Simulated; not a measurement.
# Density of states of h-BN/fluorographene heterobilayer by layer

H-BN/fluorographene heterobilayer. The cell has 74 atoms, relaxed with the functional used here. Computed with PBE (a plane-wave cutoff of 420 eV and 2 × 2 × 1 k-points).

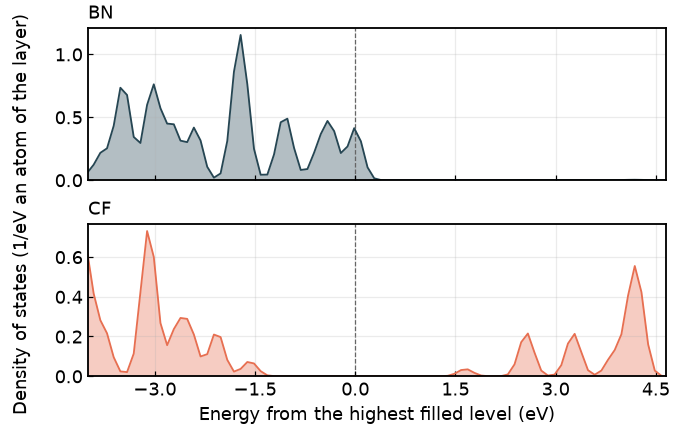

The highest filled states lie on BN (100 % of those in the uppermost 0.3 eV). The lowest empty states lie on CF (100 % of those in the first 0.3 eV). So an electron and a hole would settle in different layers: a type-II line-up. The gap of the stack is 1.6 eV. PBE as a rule gives too small a gap.

The run (SCF and DOS, PBE+D4, B13C24N13F24, 74 atoms, k-mesh 2×2×1, cutoff 420 eV) took 11 s on 8 threads of AMD EPYC 9R45 (Zen 5), shared host.
